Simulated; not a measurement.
# Y: crystal structure

Y, cubic, space group Im3̄m (No. 229); a = 3.973 Å. The picture shows the structure after relaxing cell and atoms with PBEsol.

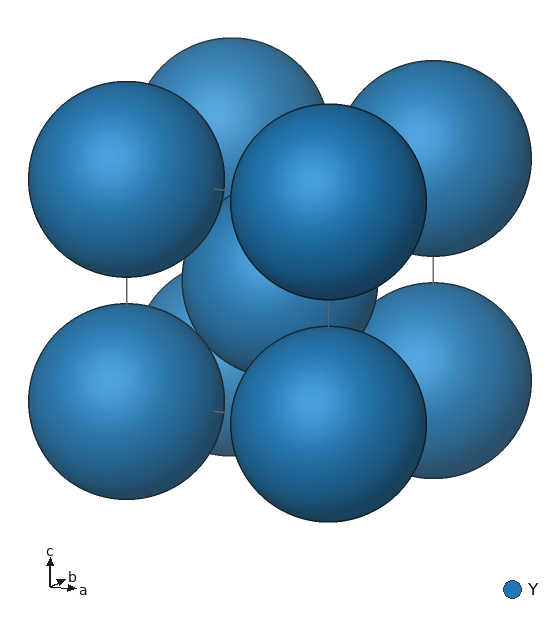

Balls are drawn so that nearest neighbours touch.

Around each Y lie eight Y, at the corners of a regular cube, 3.44 Å away. Six more follow at 3.97 Å.

With 2 formula units in a cell of 62.7 Å³ the density is 4.71 g/cm³. The structure was constructed for the calculation and doesn't come from an experiment.

The run (cell relaxation, PBEsol, Y, 1 atom, k-mesh 14×14×14, cutoff 420 eV) took 1.6 s on 8 threads of Arm Neoverse V1, shared host.
